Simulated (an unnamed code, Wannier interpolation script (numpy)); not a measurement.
# honeycomb As sheet capped with H on both sides: topological class of the filled bands

Do the filled bands of honeycomb As sheet capped with H on both sides carry a topological index?

Main program and level: unnamed code; PBE, plane waves, spinors with spin–orbit coupling.

**1. Starting point**

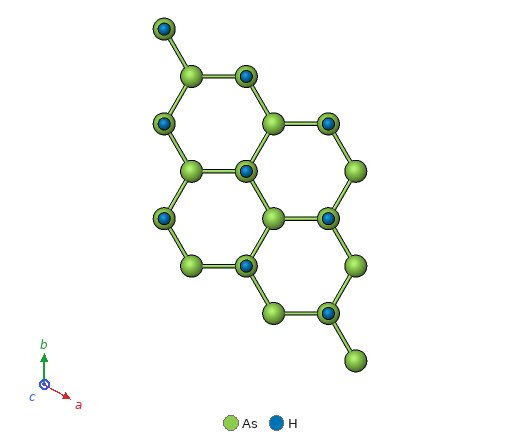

The starting structure, seen from above (arsenic green, hydrogen blue). 3×3×1 cells are drawn.

The cell holds 4 atoms: 2 As and 2 H. Cell: a = 4.361 Å, b = 4.361 Å, c = 16.150 Å, α = 90.0°, β = 90.0°, γ = 120.0°. own sheet built from covalent radii, 13 A of vacuum; start for a relaxation. Vacuum lies along c.

 

**2. Coarse relaxation**

The built sheet is only a guess, so atoms and in-plane cell are relaxed first, cheaply: no spin–orbit coupling and a coarse mesh. The height of the cell is held.

input.yaml

```yaml
crystal:
  lattice:
    - [4.360931, 0.0, 0.0]
    - [-2.180465, 3.776677, 0.0]
    - [0.0, 0.0, 16.15]
  atoms:
    - { symbol: As, position: [0.33333333, 0.66666667, 0.50464396] }
    - { symbol: As, position: [0.66666667, 0.33333333, 0.49535604] }
    - { symbol: H, position: [0.33333333, 0.66666667, 0.59752322] }
    - { symbol: H, position: [0.66666667, 0.33333333, 0.40247678] }
kpoints:
  mp_grid: { grid: [5, 5, 1] }
scf:
  occupations: { method: fermi_dirac, width: 0.05 }
  max_iter: 100
  lower_state_search: "off"
hamiltonian:
  xc: pbe
  pseudopotentials: { kind: paw, paw: { folder: soft_1 } }
relax:
  adjacent_minimum: "off"
  f_tol: 0.05
  max_steps: 40
  cell: { fix: [c, alpha, beta] }
```

The run is started by

```
dft run input.yaml --threads 4 --pin off --max-ram 10240MiB --backend cpu --events-out ev --progress --plain --runs-dir out
```

Numbers of over 12 decimals in the logs are rounded to 6 here.

The log of the run:

```text
Engine: dft, aarch64-unknown-linux-gnu
Pseudopotentials: kind: paw
Pseudopotential: As, paw, valence charge 15, recommended cutoff 420 eV (normal), soft_1/As.paw
Pseudopotential: H, paw, valence charge 1, recommended cutoff 420 eV (normal), soft_1/H.paw
Functional definition: PBE
  parameter kappa = 0.804
  parameter beta = 0.066725
  exchange = pbe_x(kappa = kappa, mu = beta*pi^2/3)
[...]
cell:  # Å, volume = 300.5191 Å³
    - [4.635371, -3.0684189095363415e-7, 0]
    - [-2.317685, 4.014349, 0]
    - [0, 0, 16.15]
  atoms:
    - { symbol: As, position: [0.333333, 0.666667, 0.499564] }
    - { symbol: As, position: [0.666667, 0.333333, 0.500436] }
    - { symbol: H, position: [0.333333, 0.666667, 0.594400] }
    - { symbol: H, position: [0.666667, 0.333333, 0.405600] }
[key lines of the parts left out:]
SCF converged after 6 iterations
Free energy (F): -9743.530648 eV
Fermi energy:    -1.468289 eV
P = ⅓ Tr σ = 0.0106 GPa (0.106 kbar)
```

The job ended after 2.5 s (4 threads of Arm Neoverse V2, shared host; peak memory 0.49 GiB; 8.2 s of CPU time).

Relaxation path:

```tsv
step	energy less that of the first step (eV)	largest force component (eV/Å)	pressure (GPa)	volume (Å³)
1	0.0000	1.0643	2.00	265.99
2	-0.2230	0.5278	0.39	292.55
3	-0.3044	0.0667	-0.01	301.20
4	-0.3048	0.0038	0.00	300.52
5*	-0.3101	0.0019	0.01	300.52
```

Relaxation steps marked * repeat the geometry before them on a plane-wave basis chosen anew for their cell, so energy and pressure can jump there.

Forces are held to the 12 operations that the run works with; a distortion that breaks them can't arise in this run.

```tsv
cell as run	before	after	change
a (Å)	4.361	4.635	+6.3 %
b (Å)	4.361	4.635	+6.3 %
```

The atoms that moved most (Å, along periodic axes as changes of fractional coordinates times the final cell, across vacuum about the mean position):

```tsv
atom	dx	dy	dz	length
As1	0.000	0.000	-0.082	0.082
As2	0.000	0.000	0.082	0.082
H4	0.000	0.000	0.050	0.050
H3	0.000	0.000	-0.050	0.050
```

The relaxed structure:

```cif
data_structure
_symmetry_space_group_name_H-M 'P 1'
_symmetry_Int_Tables_number 1
_cell_length_a 4.6354
_cell_length_b 4.6354
_cell_length_c 16.1500
_cell_angle_alpha 90.000
_cell_angle_beta 90.000
_cell_angle_gamma 120.000
_cell_volume 300.52
loop_
_atom_site_label
_atom_site_type_symbol
_atom_site_fract_x
_atom_site_fract_y
_atom_site_fract_z
_atom_site_occupancy
As1 As 0.33333 0.66667 0.49956 1
As2 As 0.66667 0.33333 0.50044 1
H3 H 0.33333 0.66667 0.59440 1
H4 H 0.66667 0.33333 0.40560 1
```

**3. Relaxation**

A finer mesh and a tighter force limit carry the relaxation on; a new start also renews the basis for the changed cell.

input.yaml, the sections that differ from step 2:

```yaml
crystal:
  lattice:
    - [4.6353708661, -3.068e-07, 0.0]
    - [-2.3176851673, 4.0143490795, 0.0]
    - [0.0, 0.0, 16.15]
  atoms:
    - { symbol: As, position: [0.3333333333, 0.6666666667, 0.4995637806] }
    - { symbol: As, position: [0.6666666667, 0.3333333333, 0.5004362194] }
    - { symbol: H, position: [0.3333333333, 0.6666666667, 0.5943999626] }
    - { symbol: H, position: [0.6666666667, 0.3333333333, 0.4056000374] }
kpoints:
  mp_grid: { grid: [6, 6, 1] }
relax:
  adjacent_minimum: "off"
  f_tol: 0.01
  max_steps: 60
  cell: { fix: [c, alpha, beta] }
# scf, hamiltonian: as in step 2
```

The log of the run:

```text
[...]
Crystal: 4 atoms, lattice volume = 300.519 Å³
Basis set: ecut = 420 eV, 5891 PW (Γ), exchange–correlation on 64×64×216 points (8 copies of the dense FFT grid, shifted against one another)
Bands: 20, of which v1, the nominal top of the filled ones, is band 16 counted from 1 (15 counted from 0)
Symmetry: 12 space group operations
[...]
k-points: 7 of 36
[...]
--- Relaxed structure (1 steps of the walk, 1 accepted, 1 SCFs on fresh bases) ---
[...]
cell:  # Å, volume = 300.5191 Å³
    - [4.635371, -3.0683083375402127e-7, 0.0]
    - [-2.317685, 4.014349, 0.0]
    - [0.0, 0.0, 16.15]
  atoms:
    - { symbol: As, position: [0.333333, 0.666667, 0.499564] }
    - { symbol: As, position: [0.666667, 0.333333, 0.500436] }
    - { symbol: H, position: [0.333333, 0.666667, 0.5943999626] }
    - { symbol: H, position: [0.666667, 0.333333, 0.405600] }
[key lines of the parts left out:]
SCF converged after 4 iterations
Free energy (F): -9743.484707 eV
Fermi energy:    -1.109762 eV
P = ⅓ Tr σ = 0.0310 GPa (0.310 kbar)
```

Wall time 1.2 s (4 threads); peak memory 0.51 GiB; 4.1 s of CPU time.

Little changed from the start: no atom moved by 0.005 Å and no cell edge by 0.1 %.

**4. SCF on spinors, the unnamed code**

Spin–orbit coupling can change the order of the bands, so the run uses two-component states.

input.yaml

```yaml
crystal:
  lattice:
    - [4.6353708662, -3.068e-07, 0.0]
    - [-2.3176851674, 4.0143490795, 0.0]
    - [0.0, 0.0, 16.15]
  atoms:
    - { symbol: As, position: [0.3333333333, 0.6666666667, 0.4995637806] }
    - { symbol: As, position: [0.6666666667, 0.3333333333, 0.5004362194] }
    - { symbol: H, position: [0.3333333333, 0.6666666667, 0.5943999626] }
    - { symbol: H, position: [0.6666666667, 0.3333333333, 0.4056000374] }
kpoints:
  mp_grid: { grid: [5, 5, 1] }
  band_path:
    path:
      - [0.0, 0.0, 0.0]
      - [0.5, 0.0, 0.0]
      - [0.3333333333, 0.3333333333, 0.0]
      - [0.0, 0.0, 0.0]
    npoints: 15
scf:
  occupations: { method: fermi_dirac, width: 0.05 }
  n_extra_bands: 10
  max_iter: 120
  lower_state_search: "off"
hamiltonian:
  xc: pbe
  pseudopotentials: { kind: paw_fr, paw: { folder: soft_1 } }
magnetization:
  noncollinear: true
  spin_orbit: true
output:
  write_bands: true
  eigenvalues: true
checkpoint:
  write: ck
```

The log of the run:

```text
[...]
non-collinear run that drives no moment, with spin-orbit: no starting moment large enough to seed its density (crystal.atoms[].spin), no starting occupations that ask for one, no magnetisation constraint and no magnetic field, so the semilocal B_xc is pinned to zero
Crystal: 4 atoms, lattice volume = 300.519 Å³
Basis set: ecut = 420 eV, 5891 PW (Γ)
[...]
k-point 0: bands = [... 28 lower, -4.8505, -4.8505, -4.7922, -4.7922, -0.6923, -0.6923, -0.5232, -0.5232, ... 6 higher]
  k-point 1: bands = [... 28 lower, -5.1031, -5.1031, -4.1038, -4.1038, -0.5559, -0.5559, 0.2938, 0.2938, ... 6 higher]
  k-point 2: bands = [... 28 lower, -5.5577, -5.5577, -3.6359, -3.6359, 0.7048, 0.7048, 1.2174, 1.2174, ... 6 higher]
  k-point 4: bands = [... 28 lower, -5.8814, -5.8814, -2.3426, -2.3426, -0.0466, -0.0466, 1.6451, 1.6451, ... 6 higher]
[key lines of the parts left out:]
SCF converged after 8 iterations
Magnetization: |M| = 0.0000 μB,  M = (+0.0000, +0.0000, +0.0000) μB
Free energy (F): -9743.784274 eV
Fermi energy:    -1.484200 eV
```

Run time: 16 s. Hardware: 4 threads; peak memory 1.2 GiB; 64 s of CPU time.

Read from the output:

| Property | Result |
| --- | --- |
| Fermi energy | -1.484 eV |
| gap, the smaller of mesh and path | 0.196 eV |

The run, held to time reversal, converged; its Fermi energy lies at -1.48 eV on this program's zero.

**5. Topological invariants**

The run restarts from the converged density, follows the filled states over planes of the zone, and reads parities where the symmetry of the state allows it.

input.yaml, as its differences from that of step 4:

```diff
@@ -12,9 +12,2 @@
   mp_grid: { grid: [5, 5, 1] }
-  band_path:
-    path:
-      - [0.0, 0.0, 0.0]
-      - [0.5, 0.0, 0.0]
-      - [0.3333333333, 0.3333333333, 0.0]
-      - [0.0, 0.0, 0.0]
-    npoints: 15
 scf:
@@ -30,6 +23,5 @@
   spin_orbit: true
+checkpoint:
+  read: ck
 output:
-  write_bands: true
-  eigenvalues: true
-checkpoint:
-  write: ck
+  topological_invariants: true
```

The log of the run:

```text
[...]
Crystal: 4 atoms, lattice volume = 300.519 Å³
Basis set: ecut = 420 eV, 5891 PW (Γ)
Bands: 42, of which v1, the nominal top of the filled ones, is band 32 counted from 1 (31 counted from 0)
Symmetry: 12 space group operations + 12 with time reversal
[...]
k-points: 5 of 25
[...]
--- Topological invariants of the lowest 32 bands, as many as the electrons (of this functional, at the state reached) ---
  two sampled axes: the sheet's index is ν = 1
  bands 32 and 33 are separated throughout the plane, as estimated from the states at the SCF's k-points
  smallest direct gap kept (no minimum is searched for): 0.2058 eV, known to 1.1e-3 eV, at k = (0.3354, 0.3354, 0.0000) in reciprocal vectors
  plane       ν
  k3 = 0      1
[key lines of the parts left out:]
Converged-ψ floor refinement (derivative, response, wavefunction or occupation consumer): ⟨swp⟩=6.2  Hψ=798  notcnv=0
SCF converged after 2 iterations
Magnetization: |M| = 0.0000 μB,  M = (+0.0000, +0.0000, +0.0000) μB
Free energy (F): -9743.784274 eV
Fermi energy:    -1.484204 eV
```

Wall time 13 s (4 threads); peak memory 1.1 GiB; 48 s of CPU time.

Planes of the zone:

```tsv
normal	place	result
b3	centre	ν = 1
```

Odd-parity filled bands at the time-reversal-invariant points:

```tsv
k	odd bands
(0.0, 0.0, 0.0)	14
(0.0, 0.5, 0.0)	16
(0.5, 0.0, 0.0)	16
(0.5, 0.5, 0.0)	16
```

The Z₂ index is 1: the filled bands are those of a quantum spin Hall system, with protected edge states across the direct gap.

**6. Outcome**

```
direct gap between filled and empty bands : open
Z₂ index of the sheet                     : 1
```

What this shows: The Z₂ index is 1: the filled bands are those of a quantum spin Hall system, with protected edge states across the direct gap. Semilocal functionals can invert narrow gaps falsely.

[Logs and program files are shortened in this print: banners, set-up blocks, solver, clock and traceback lines can be left out without a mark of their own.]

[Logs are printed without paths, hosts, clocks, repeated set-up lines and the standing remarks that a program may print on its own settings, such as how far it seeks lower states.]

[Hosts, paths, dates, database ids (printed as entryN), source tags and the programs' standing remarks are cut or masked in the printed files.]

[Where a cell is said to come from a database of computed structures, the database is the Materials Project.]

[Lattice constants of own cells that a recipe calls measured were typed without a cited source.]
